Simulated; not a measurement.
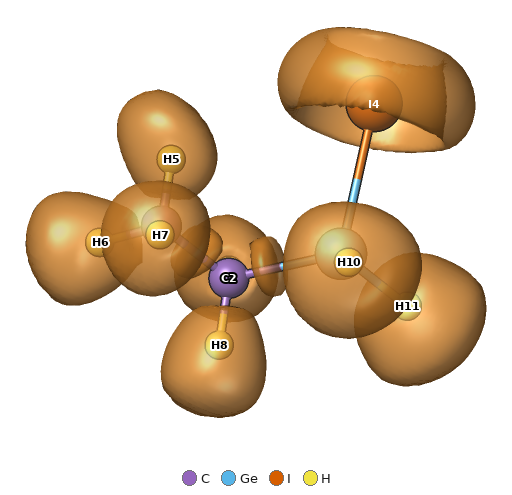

*C2H7GeI (SMILES C[CH2][GeH2][I]). Isosurface of the ELF at 0.8 (orange), seen at a tilt. Core shells and regions of very low density are left out.*

Core potentials replace the inner electrons of I.

Level of theory: RKS r2SCAN-D4/def2-SVP.

```xyz
11

C    -0.5307    1.3099    0.3273
C    -0.2671   -0.1369    0.7321
Ge    0.8190   -1.1405   -0.5483
I    -0.4120   -1.2197   -2.7675
H    -1.0696    1.3653   -0.6319
H    -1.1432    1.8280    1.0827
H     0.4059    1.8795    0.2140
H     0.2720   -0.1938    1.6954
H    -1.2092   -0.6948    0.8660
H     2.1659   -0.4534   -0.8274
H     1.0343   -2.6006   -0.1218
```

### Identify the bonds, lone pairs and shells in this picture.

The ELF exceeds this value in one region between bonded C–C atoms (shared pairs), seven regions around hydrogen nuclei, one lobe of the valence shell of C pointing towards Ge (polar bonds) and one ring or bowl of non-bonding electrons around I.

Values along some short contacts:
C–C (1.53 Å): the ELF peaks at about 0.95 between the atoms, as expected for a shared electron pair. C–Ge (1.96 Å): the ELF peaks at about 0.90 in the valence shell of C, 0.7 Å from its nucleus, and is about 0.70 at the midpoint.

Cost: the r2SCAN-D4/def2-SVP relaxation behind this (11 atoms in its input) needed 21 s of wall time on 2 threads of Intel Xeon 6975P-C (Granite Rapids), with a peak memory of 0.22 GiB. Command: `dft run input.yaml --threads 2 --pin off --max-ram 3072MiB --backend cpu --events-out ev --progress --plain --runs-dir out`. The host was shared, and the program was a development build.
